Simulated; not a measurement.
Consider Te2Rh (1T sheet).

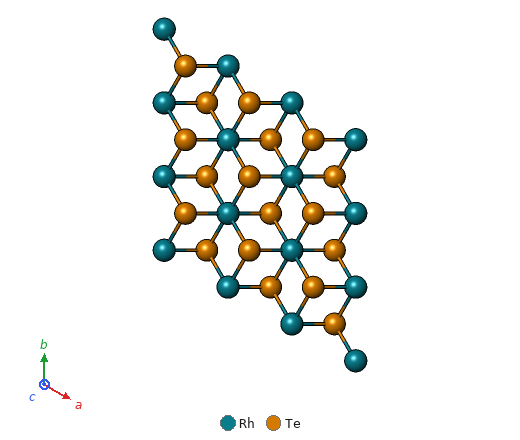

The structure (rhodium blue, tellurium orange). 3×3×1 cells are drawn. Some periodic images of atoms are drawn too.

The cell holds 3 atoms: 1 Rh and 2 Te. Its edges and angles: a = 3.748 Å, b = 3.748 Å, c = 30.489 Å, α = 90.0°, β = 90.0°, γ = 120.0°. Vacuum lies along c.

```xyz
3
Lattice="2.6503 0.0000 -2.6503 -2.6503 2.6503 0.0000 17.6026 17.6026 17.6026" Properties=species:S:1:pos:R:3
Rh    5.5842    5.5842    5.5842
Te    5.5422    8.1925    5.5422
Te    5.6262    5.6262    2.9759
```

The structure was relaxed with LDA. The structure was generated from a model, not taken from a measurement. The runs that relaxed it are not among those shown. The program's search for lower electronic states was switched off, so nothing shows that the state found is the lowest. Spin-orbit coupling is left out unless a run names it. PAW set soft_2, made with PBE.

A constrained-RPA run (non-magnetic LDA; Rh d + anion p, bands v9 to c2, 6×6×1 mesh, medium accuracy) builds 11 functions on bands 9.0 eV wide, with 17.0 electrons in the window. The bare on-site interaction is 15.9 eV and the bare J 0.59 eV.

Q: Estimate U, U′ and J.

On the Rh d shell, U = 6.33 eV (40 % of the bare value), U′ = 5.42 eV, J = 0.45 eV.

The parent state is non-magnetic and the interaction static (zero frequency); U depends on the window and the orbitals, so it belongs to this model alone. A window that holds the anion p bands defines a model with explicit ligands; its U belongs to that model and is not the U of DFT+U.

The run (SCF and constrained RPA, LDA, Te2Rh, 3 atoms, k-mesh 6×6×1, cutoff 420 eV, screening k-mesh 6×6×1) took 23 min on 4 threads of Arm Neoverse V2, shared host.

[Paths, hosts, dates, memory and timing lines, banners, echoed tables and standing remarks are left out of the program output.]

[Logs are printed without paths, hosts, clocks, repeated set-up lines and the standing remarks that a program may print on its own settings, such as how far it seeks lower states.]

[Runs of the session that timed out or met a known fault of the program may be left out.]

[Hosts, paths, dates, database ids (printed as entryN), source tags and the programs' standing remarks are cut or masked in the printed files.]
